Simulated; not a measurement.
**Stretching the linear Mg chain**

Aim: how do moment and conductance of the linear Mg chain follow its length?

Program: an electronic-structure code. Level of theory: DFT PBEsol, plane waves, PAW; relaxation of a chain's period, in the first sound run; inputs show where later runs differ. Results are calculated unless marked as measured.

### Step 1. Set-up

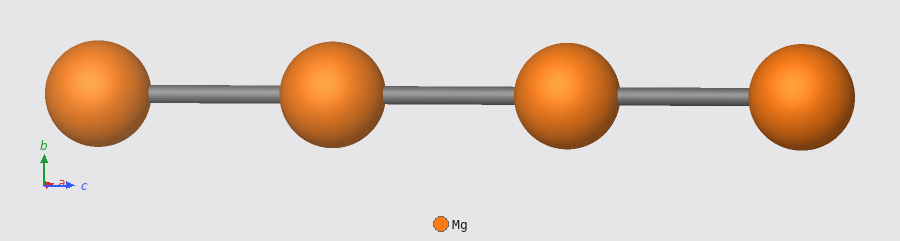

The cell as given, from the side, with the c axis across the page (magnesium orange). 1×1×3 cells are drawn. Some periodic images of atoms are drawn too.

The cell holds 1 atom: 1 Mg. Its edges and angles: a = 7.500 Å, b = 7.500 Å, c = 2.623 Å, α = 90.0°, β = 90.0°, γ = 90.0°. Vacuum lies along a and b. The structure's axis is c.

### Step 2. The relaxed wire

Band widths follow the bond lengths, so the chain is relaxed first. The atoms and the third cell vector are free; the box across stays fixed as vacuum. Moments are seeded so that a magnetic state can form if it lies lower. A Fermi-Dirac smearing is set since the result may be a metal. The pressure printed is a third of the stress's trace over the whole box, vacuum included; only the stress along the axis is relaxed.

File input.yaml:

```yaml
crystal:
  lattice:
    - [7.5, 0.0, 0.0]
    - [0.0, 7.5, 0.0]
    - [0.0, 0.0, 2.6226]
  atoms:
    - { symbol: Mg, position: [0.5, 0.5, 0.0], spin: 0.5 }
magnetization:
  spin_polarized: true
kpoints:
  mp_grid: { grid: [1, 1, 31] }
scf:
  occupations: { method: fermi_dirac, width: 0.05 }
hamiltonian:
  xc: pbesol
relax:
  cell: { fix: [a, b, alpha, beta, gamma] }
  max_steps: 60
```

Launch:

```sh
> dft run input.yaml --threads 4 --pin off --max-ram 8192MiB --backend cpu --events-out ev --progress --plain --runs-dir out
```

Numbers of over 12 decimals in the logs are rounded to 6 here.

The program printed:

```text
Engine: dft, aarch64-unknown-linux-gnu
Pseudopotentials: kind: paw
Pseudopotential: Mg, paw, valence charge 10, recommended cutoff 420 eV (normal), Mg.paw
Functional definition: PBEsol
  exchange = pbesol_x
  correlation = pbesol_c
Crystal: 1 atoms, lattice volume = 147.521 Å³
Basis set: ecut = 420 eV, 2913 PW (Γ), exchange–correlation on 108×108×36 points (8 copies of the dense FFT grid, shifted against one another)
Bands: 10, of which v1, the nominal top of the filled ones, is band 5 counted from 1 (4 counted from 0)
Symmetry: 16 space group operations
Space group: P4/mmm (ITA 123), of the structure as read, at distance tolerance 5.3e-5 Å
Magnetic group: BNS 123.339 (UNI 999), of the structure as read, at distance tolerance 5.3e-5 Å
k-points: 16 of 31
Non-local potential: Mg, projectors of the file, l = 0: 3, l = 1: 2, l = 2: 1
PAW form: soft (Blöchl's): semilocal exchange-correlation on the pseudo side does not see the compensation charge
PAW frozen core: Mg, regenerated for the run's functional, and the local potential with it (the file was generated under x = pbe(κ = 0.804, μ = 0.219515), c = pbe(β = 0.066725))
PAW one-centre angular grid: Mg, 110 points (default); XC on 64 Gauss nodes
Initial density: superposition of atomic densities (neutral atoms: chi_scale 0, normalization atom)
Starting moments: Σ|m| = 0.5 μB on 1 of 1 site
Initial wavefunctions: pseudopotential atomic-orbital guess
Functional: x = pbesol(κ = 0.804, μ = 0.123457), c = pbesol(β = 0.046)
iter 1 solved again at ethr=3.07e-3 eV; its pass at ethr=3.10e-3 eV (dr2=3.07e-1 eV) is discarded
SCF iter   1: F=—  HF=-1910.407397 eV  |F-HF|=—  |Δ(HF+E_count)|=         —  Δρ=2.06e-2 (↑2.06e-2 ↓1.95e-2)  dr2=3.17e-1  dr2_m=5.05e-1  M=0.100 μB ∫|m|=0.101 μB  β_m=0.30  ethr=3.07e-3  ⟨swp⟩=1.0  Hψ=2846  notcnv=0
preconditioner: auto → none  [insulator: Δε(μ)=0.121 eV  Ē_g=5.996 eV  σ=0.050 eV  W_gap=0.52  n_scr=12 (ndim 8)  ℏωp=4.3 eV  f_vac=0.593  D(μ)=1.41/eV (n_scr^D=8)  ε∞_Penn≈1.5]
SCF iter   2: F=—  HF=-1910.409247 eV  |F-HF|=—  |Δ(HF+E_count)|=   1.85e-3  Δρ=1.44e-2 (↑1.44e-2 ↓1.36e-2)  dr2=9.31e-2  dr2_m=2.53e-1  M=0.106 μB ∫|m|=0.106 μB  β_m=0.30  ethr=3.07e-3  ⟨swp⟩=1.4  Hψ=363  notcnv=0
preconditioner: auto → LDOS  [metal: Δε(μ)=0.148 eV  Ē_g=5.920 eV  σ=0.050 eV  W_gap=0.49  n_scr=12 (ndim 8)  ℏωp=4.3 eV  f_vac=0.608  D(μ)=1.91/eV (n_scr^D=8)]
spin=Collinear: LDOS preconditioning applied to the charge; magnetization (m = ρ↑ − ρ↓) channel mixes plain (no charge-response kernel on spin).
SCF iter   3: F=—  HF=-1910.418416 eV  |F-HF|=—  |Δ(HF+E_count)|=   9.17e-3  Δρ=9.92e-3 (↑9.92e-3 ↓9.43e-3)  dr2=3.83e-3  dr2_m=1.26e-1  M=0.127 μB ∫|m|=0.127 μB  β_m=0.30  ethr=9.31e-4  ⟨swp⟩=2.1  Hψ=513  notcnv=0
SCF iter   4: F=—  HF=-1910.429718 eV  |F-HF|=—  |Δ(HF+E_count)|=   1.13e-2  Δρ=6.92e-3 (↑6.78e-3 ↓6.92e-3)  dr2=5.20e-4  dr2_m=6.34e-2  M=0.125 μB ∫|m|=0.125 μB  β_m=0.30  ethr=3.83e-5  ⟨swp⟩=2.5  Hψ=514  notcnv=0
SCF iter   5: F=—  HF=-1910.435808 eV  |F-HF|=—  |Δ(HF+E_count)|=   6.09e-3  Δρ=4.94e-3 (↑4.75e-3 ↓4.94e-3)  dr2=1.14e-4  dr2_m=3.17e-2  M=0.130 μB ∫|m|=0.130 μB  β_m=0.30  ethr=5.20e-6  ⟨swp⟩=2.8  Hψ=457  notcnv=0
SCF iter   6: F=—  HF=-1910.438961 eV  |F-HF|=—  |Δ(HF+E_count)|=   3.15e-3  Δρ=3.46e-3 (↑3.46e-3 ↓3.40e-3)  dr2=1.22e-5  dr2_m=1.59e-2  M=0.133 μB ∫|m|=0.133 μB  β_m=0.30  ethr=1.14e-6  ⟨swp⟩=2.0  Hψ=536  notcnv=0
Mixer restart at iter 6: flushing history
spin-set hold released at iteration 6 (site moments contracting): the magnetisation degrees of freedom join the quasi-Newton model from the next iteration; the mixer history was flushed
SCF iter   7: F=—  HF=-1910.440538 eV  |F-HF|=—  |Δ(HF+E_count)|=   1.58e-3  Δρ=2.44e-3 (↑2.44e-3 ↓2.41e-3)  dr2=8.29e-6  dr2_m=7.96e-3  M=0.137 μB ∫|m|=0.137 μB  β_m=0.65  ethr=1.22e-7  ⟨swp⟩=2.0  Hψ=500  notcnv=0
SCF iter   8: F=—  HF=-1910.442369 eV  |F-HF|=—  |Δ(HF+E_count)|=   1.83e-3  Δρ=7.07e-5 (↑7.07e-5 ↓6.62e-5)  dr2=1.04e-5  dr2_m=5.78e-6  M=0.152 μB ∫|m|=0.152 μB  β_m=0.82  ethr=8.29e-8  ⟨swp⟩=3.0  Hψ=578  notcnv=0
SCF iter   9: F=—  HF=-1910.442427 eV  |F-HF|=—  |Δ(HF+E_count)|=   5.81e-5  Δρ=4.84e-5 (↑4.34e-5 ↓4.84e-5)  dr2=7.44e-6  dr2_m=2.48e-6  M=0.158 μB ∫|m|=0.158 μB  β_m=0.91  ethr=8.29e-8  ⟨swp⟩=2.0  Hψ=365  notcnv=0
SCF iter  10: F=—  HF=-1910.442470 eV  |F-HF|=—  |Δ(HF+E_count)|=   4.26e-5  Δρ=2.14e-5 (↑9.46e-6 ↓2.14e-5)  dr2=2.12e-6  dr2_m=2.75e-7  M=0.168 μB ∫|m|=0.168 μB  β_m=0.96  ethr=7.44e-8  ⟨swp⟩=2.5  Hψ=385  notcnv=0
SCF iter  11: F=—  HF=-1910.442470 eV  |F-HF|=—  |Δ(HF+E_count)|=   9.71e-9  Δρ=1.25e-5 (↑1.25e-5 ↓7.04e-6)  dr2=2.82e-7  dr2_m=9.52e-8  M=0.171 μB ∫|m|=0.171 μB  β_m=0.98  ethr=2.12e-8  ⟨swp⟩=2.2  Hψ=374  notcnv=0
SCF iter  12: F=—  HF=-1910.442471 eV  |F-HF|=—  |Δ(HF+E_count)|=   1.46e-6  Δρ=2.02e-6 (↑2.02e-6 ↓1.64e-6)  dr2=2.80e-8  dr2_m=9.53e-10  M=0.169 μB ∫|m|=0.169 μB  β_m=0.98  ethr=1.00e-9  ⟨swp⟩=4.7  Hψ=852  notcnv=0
SCF iter  13: F=—  HF=-1910.442471 eV  |F-HF|=—  |Δ(HF+E_count)|=   1.72e-8  Δρ=6.32e-7 (↑5.11e-7 ↓6.32e-7)  dr2=3.95e-9  dr2_m=1.64e-11  M=0.169 μB ∫|m|=0.169 μB  β_m=0.92  ethr=2.80e-10  ⟨swp⟩=3.9  Hψ=811  notcnv=0
SCF iter  14: F=—  HF=-1910.442471 eV  |F-HF|=—  |Δ(HF+E_count)|=  5.78e-10  Δρ=2.60e-7 (↑2.56e-7 ↓2.60e-7)  dr2=1.04e-10  dr2_m=7.72e-11  M=0.169 μB ∫|m|=0.169 μB  β_m=0.96  ethr=3.95e-11  ⟨swp⟩=2.9  Hψ=650  notcnv=0
SCF iter  15: F=—  HF=-1910.442471 eV  |F-HF|=—  |Δ(HF+E_count)|=   1.25e-9  Δρ=1.12e-7 (↑7.37e-8 ↓1.12e-7)  dr2=1.39e-11  dr2_m=1.04e-11  M=0.169 μB ∫|m|=0.169 μB  β_m=0.98  ethr=1.04e-12  ⟨swp⟩=2.5  Hψ=628  notcnv=0
SCF iter  16: F=-1910.442471 eV  HF=-1910.442471 eV  |F-HF|=6.82e-13  |Δ(HF+E_count)|=  1.01e-10  Δρ=8.75e-9 (↑8.75e-9 ↓7.36e-9)  dr2=5.19e-14  dr2_m=7.66e-14  M=0.169 μB ∫|m|=0.169 μB  ethr=1.00e-12  ⟨swp⟩=2.0  Hψ=530  notcnv=0
SCF 1 converged in 16 iterations: F = -1910.442471 eV  dr2 = 5.19e-14
  greatest PAW one-centre occupation: 1.000 electrons in one spin orbital (limit 2), on the Mg atom at site 0 (counted from 0), in its partial waves of l = 0
relax step   1: F+E_penalty+E_count = -1910.44247124 eV  Δ(F+E_penalty+E_count) = +0.000e0 eV  max|allowed force component| = 0.000e0 eV/Å  Δτ_max = 0.0000 Å  P = +1.190 GPa  Ω = 147.521 Å³  fix = [a, b, alpha, beta, gamma]  reactions: a -0.118, b -0.118 GPa  (16 SCF iters, dr2 threshold 1.00e-7 eV, accepted)
Crystal: 1 atoms, lattice volume = 154.561 Å³
Basis set: ecut = 420 eV, 3089 PW (Γ), exchange–correlation on 108×108×36 points (8 copies of the dense FFT grid, shifted against one another)
[...]
SCF 3 converged in 8 iterations: F = -1910.661709 eV  dr2 = 2.83e-11
relax step   3: F+E_penalty+E_count = -1910.66170934 eV  Δ(F+E_penalty+E_count) = -8.333e-2 eV  max|allowed force component| = 0.000e0 eV/Å  Δτ_max = 0.0000 Å  P = +0.302 GPa  Ω = 161.587 Å³  energy of the carried Pulay correction = -1.999e-5 eV  fix = [a, b, alpha, beta, gamma]  reactions: a -0.227, b -0.227 GPa  (8 SCF iters, dr2 threshold 1.00e-7 eV, accepted)
[...]
relax step   4: F+E_penalty+E_count = -1910.70085662 eV  Δ(F+E_penalty+E_count) = -3.915e-2 eV  max|allowed force component| = 0.000e0 eV/Å  Δτ_max = 0.0000 Å  P = -0.033 GPa  Ω = 168.963 Å³  energy of the carried Pulay correction = -2.859e-5 eV  fix = [a, b, alpha, beta, gamma]  reactions: a -0.243, b -0.243 GPa  (8 SCF iters, dr2 threshold 1.00e-7 eV, accepted)
[...]
relax step   5: F+E_penalty+E_count = -1910.70507297 eV  Δ(F+E_penalty+E_count) = -4.216e-3 eV  max|allowed force component| = 0.000e0 eV/Å  Δτ_max = 0.0000 Å  P = -0.136 GPa  Ω = 171.890 Å³  energy of the carried Pulay correction = -3.166e-5 eV  fix = [a, b, alpha, beta, gamma]  reactions: a -0.246, b -0.246 GPa  (7 SCF iters, dr2 threshold 1.00e-7 eV, accepted)
[...]
relax step   6: F+E_penalty+E_count = -1910.70530689 eV  Δ(F+E_penalty+E_count) = -2.339e-4 eV  max|allowed force component| = 0.000e0 eV/Å  Δτ_max = 0.0000 Å  P = -0.164 GPa  Ω = 172.754 Å³  energy of the carried Pulay correction = -3.253e-5 eV  fix = [a, b, alpha, beta, gamma]  reactions: a -0.247, b -0.247 GPa  (6 SCF iters, dr2 threshold 1.76e-8 eV, accepted)
Basis set: ecut = 420 eV, 3379 PW (Γ), exchange–correlation on 108×108×48 points (8 copies of the dense FFT grid, shifted against one another)
Initial wavefunctions: pseudopotential atomic-orbital guess (no wavefunctions were taken with the density)
iter 1 solved again at ethr=4.43e-7 eV; its pass at ethr=3.10e-3 eV (dr2=4.43e-5 eV) is discarded
SCF iter   1: F=—  HF=-1910.706537 eV  |F-HF|=—  |Δ(HF+E_count)|=         —  Δρ=5.57e-5 (↑5.57e-5 ↓5.56e-5)  dr2=3.06e-6  dr2_m=2.88e-12  M=-0.000 μB ∫|m|=0.000 μB  β_m=0.30  ethr=4.43e-7  ⟨swp⟩=2.9  Hψ=3073  notcnv=0
preconditioner: auto → none  [insulator: Δε(μ)=0.518 eV  Ē_g=5.133 eV  σ=0.050 eV  W_gap=0.99  n_scr=12 (ndim 8)  ℏωp=4.0 eV  f_vac=0.615  D(μ)=0.05/eV (n_scr^D=0)  ε∞_Penn≈1.6]
SCF iter   2: F=—  HF=-1910.706721 eV  |F-HF|=—  |Δ(HF+E_count)|=   1.84e-4  Δρ=3.82e-5 (↑3.82e-5 ↓3.82e-5)  dr2=1.20e-6  dr2_m=1.95e-12  M=-0.000 μB ∫|m|=0.000 μB  β_m=0.52  ethr=3.06e-8  ⟨swp⟩=2.9  Hψ=478  notcnv=0
SCF iter   3: F=—  HF=-1910.706987 eV  |F-HF|=—  |Δ(HF+E_count)|=   2.66e-4  Δρ=7.93e-6 (↑7.93e-6 ↓7.93e-6)  dr2=1.08e-7  dr2_m=4.98e-13  M=-0.000 μB ∫|m|=0.000 μB  β_m=0.67  ethr=1.20e-8  ⟨swp⟩=3.0  Hψ=636  notcnv=0
SCF iter   4: F=—  HF=-1910.707019 eV  |F-HF|=—  |Δ(HF+E_count)|=   3.23e-5  Δρ=7.81e-7 (↑7.77e-7 ↓7.81e-7)  dr2=1.70e-9  dr2_m=9.93e-14  M=-0.000 μB ∫|m|=0.000 μB  β_m=0.75  ethr=1.08e-9  ⟨swp⟩=3.0  Hψ=476  notcnv=0
SCF iter   5: F=—  HF=-1910.707020 eV  |F-HF|=—  |Δ(HF+E_count)|=   3.19e-7  Δρ=5.92e-8 (↑5.62e-8 ↓5.92e-8)  dr2=6.48e-11  dr2_m=2.12e-14  M=-0.000 μB ∫|m|=0.000 μB  β_m=0.79  ethr=1.70e-11  ⟨swp⟩=3.0  Hψ=502  notcnv=0
SCF iter   6: F=—  HF=-1910.707037 eV  |F-HF|=—  |Δ(HF+E_count)|=   1.78e-5  Δρ=1.38e-7 (↑1.36e-7 ↓1.38e-7)  dr2=7.08e-10  dr2_m=5.26e-15  M=-0.000 μB ∫|m|=0.000 μB  β_m=0.79  ethr=1.00e-12  ⟨swp⟩=8.5  Hψ=1286  notcnv=0
SCF iter   7: F=—  HF=-1910.707037 eV  |F-HF|=—  |Δ(HF+E_count)|=   1.67e-9  Δρ=1.58e-7 (↑1.56e-7 ↓1.58e-7)  dr2=9.26e-10  dr2_m=6.05e-15  M=-0.000 μB ∫|m|=0.000 μB  β_m=0.58  ethr=1.00e-12  ⟨swp⟩=2.0  Hψ=352  notcnv=0
SCF iter   8: F=—  HF=-1910.707037 eV  |F-HF|=—  |Δ(HF+E_count)|=   8.30e-9  Δρ=5.86e-8 (↑5.85e-8 ↓5.86e-8)  dr2=1.18e-10  dr2_m=9.64e-18  M=0.000 μB ∫|m|=0.000 μB  β_m=0.68  ethr=1.00e-12  ⟨swp⟩=3.9  Hψ=496  notcnv=0
SCF iter   9: F=—  HF=-1910.707037 eV  |F-HF|=—  |Δ(HF+E_count)|=  3.15e-10  Δρ=5.40e-8 (↑5.37e-8 ↓5.40e-8)  dr2=1.06e-10  dr2_m=1.01e-16  M=0.000 μB ∫|m|=0.000 μB  β_m=0.84  ethr=1.00e-12  ⟨swp⟩=2.0  Hψ=352  notcnv=0
SCF iter  10: F=-1910.707037 eV  HF=-1910.707037 eV  |F-HF|=1.68e-11  |Δ(HF+E_count)|=  8.30e-10  Δρ=7.65e-9 (↑7.65e-9 ↓7.59e-9)  dr2=2.10e-12  dr2_m=5.24e-18  M=-0.000 μB ∫|m|=0.000 μB  ethr=1.00e-12  ⟨swp⟩=4.0  Hψ=1168  notcnv=0
the starting moments were not kept: the SCF closed with an absolute magnetisation of 5.5e-9 μB, where they sum to 0.5 μB in size (1 site). That is at most 0.1 of that sum. Measured as dr2_m measures the in/out step, that magnetisation stands 2.8e-18 eV from none, at or under the dr2_threshold of 1.0e-11 eV: it is no larger than a step whose dr2_m would equal this threshold.
SCF 7 converged in 10 iterations: F = -1910.707037 eV  dr2 = 2.10e-12
relax step   7: F+E_penalty+E_count = -1910.70703739 eV  Δ(F+E_penalty+E_count) = -1.731e-3 eV  max|allowed force component| = 0.000e0 eV/Å  Δτ_max = 0.0000 Å  P = -0.145 GPa  Ω = 172.754 Å³  fix = [a, b, alpha, beta, gamma]  reactions: a -0.242, b -0.242 GPa  stress off target by 4.93e-2 GPa on what of the cell is left free  SCF on the basis re-selected at this cell (its energy is not comparable with the rows above)  (10 SCF iters)
basis re-selected at this cell: Δ(F+E_penalty+E_count) = -1.731e-3 eV, ΔP = +0.018 GPa vs the last step (what re-selecting the basis moved, of the pressure what is left beyond the Pulay correction that the steps carried, after the strain that the cell walked since its last selection, with what the two solves' SCF thresholds leave and, on support functions, any second-order correction that the steps lacked; it is no measure of the basis error at this ecutwfc). The dense FFT grid was sized anew with the basis: this SCF ran on 54×54×24 points, the steps before it on 54×54×18, so part of this shift can come from that change (see relax.cell in the input reference). [rest of the remark cut]
SCF converged after 10 iterations
Magnetization: -0.0000 μB (5.0000 up, 5.0000 down)
Absolute magnetization: 0.0000 μB (∫|ρ↑−ρ↓|, with the PAW one-centre terms)
Spin contamination: 0.0000 ħ² per cell (⟨S²⟩ above its minimum at these occupations)
Per-site moments (μB) at R_I (Å): [(-5.5555057205455905e-11, 1.266862)]
Free energy (F): -1910.707037 eV
Harris-Foulkes:  -1910.707037 eV  (|F-HF|=1.68e-11)
Internal energy: -1910.706209 eV  (E = F + TS)
E sigma→0 (E₀):  -1910.706623 eV
Entropy (-TS):   -0.000829 eV (-0.829 meV/atom)
Fermi energy:    -1.092977 eV
--- Per-component energies (eV) ---
  E_band       = -432.975475
  E_kinetic    = 72.960983
  E_local      = -2504.617467  (includes V_loc(G=0)·N_el)
  E_nonlocal   = 97.423051
  E_hartree    = 981.763871
  E_xc         = -25.990539
  E_vxc        = -33.648001  (∫ρ·V_xc dr)
  E_paw        = -282.108684  (= ΣΔE_a)
  E_vpaw       = -28.621725  (= ΣTr[D̂ρ^β])
  E_aug_tail   = -0.000002  (compensation charges beyond the density's cutoff)
  E_ewald      = -250.196284
  E_core_change = 0.058862  (= ΣΔE_core)
  E_smearing   = -0.000829  (= −TS)
  E_closure    = 0.000000  (closes the sum)
  Σ components = -1910.707037   (vs F -1910.707037, Δ=0.00e0)
--- Forces (eV/Å), atoms counted from 1 ---
  atom   1  Mg     0.00000000     0.00000000     0.00000000
  max |Σ_I F_I| component: 1.39e-28 eV/Å
--- Stress (GPa, compression-positive) ---
       -0.242471       0.000000       0.000000
        0.000000      -0.242471       0.000000
        0.000000       0.000000       0.049253
  P = ⅓ Tr σ = -0.1452 GPa (-1.452 kbar)
--- Relaxed structure (6 steps of the walk, 6 accepted, 1 SCFs on fresh bases) ---
  F+E_penalty+E_count = -1910.70703739 eV   max|allowed force component| = 0.000e0 eV/Å   (the final SCF, on the basis selected at the relaxed cell)
  cell:  # Å, volume = 172.7539 Å³
    - [7.5, 0.0, 0.0]
    - [0.0, 7.5, 0.0]
    - [0.0, 0.0, 3.071180]
  atoms:
    - { symbol: Mg, position: [0.5, 0.5, 0.0] }
```

Elapsed: 6.5 s, on 4 threads of Arm Neoverse V2, shared host; peak memory 0.38 GiB; 24 s of CPU time.

Step by step:

```csv
step,energy less that of the first step (eV),largest force component (eV/Å),pressure (GPa),volume (Å³)
1,0.0000,0.0000,1.19,147.52
2,-0.1359,0.0000,0.70,154.56
3,-0.2192,0.0000,0.30,161.59
4,-0.2584,0.0000,-0.03,168.96
5,-0.2626,0.0000,-0.14,171.89
6,-0.2628,0.0000,-0.16,172.75
7*,-0.2646,0.0000,-0.15,172.75
```

Relaxation steps marked * repeat the geometry before them on a plane-wave basis chosen anew for their cell, so energy and pressure can jump there.

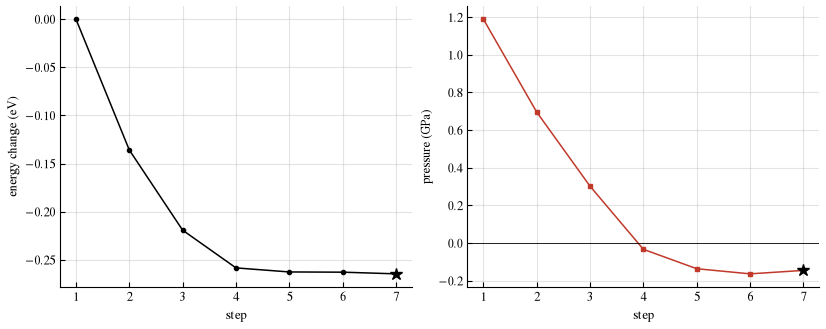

Energy and pressure along the relaxation. Stars mark steps on a basis chosen anew.

```csv
cell as run,before,after,change
c (Å),2.623,3.071,+17.1 %
```

Final coordinates:

```xyz
1
Lattice="7.5000 0.0000 0.0000 0.0000 7.5000 0.0000 0.0000 0.0000 3.0712" Properties=species:S:1:pos:R:3
Mg    3.7500    3.7500    0.0000
```

Numbers from this step:

```
energy at zero smearing    : -1910.7066 eV
cell length along the wire : 3.071 Å
```

The cell's length comes to 3.071 Å with no moment. That is +17 % against the start, more than a small adjustment.

The cell grew by 17.1 % in its periodic edges.

(Part 1 of 3 ends here.)

[Logs are printed without paths, hosts, clocks, repeated set-up lines and the standing remarks that a program may print on its own settings, such as how far it seeks lower states.]

[Hosts, paths, dates, database ids (printed as entryN), source tags and the programs' standing remarks are cut or masked in the printed files.]
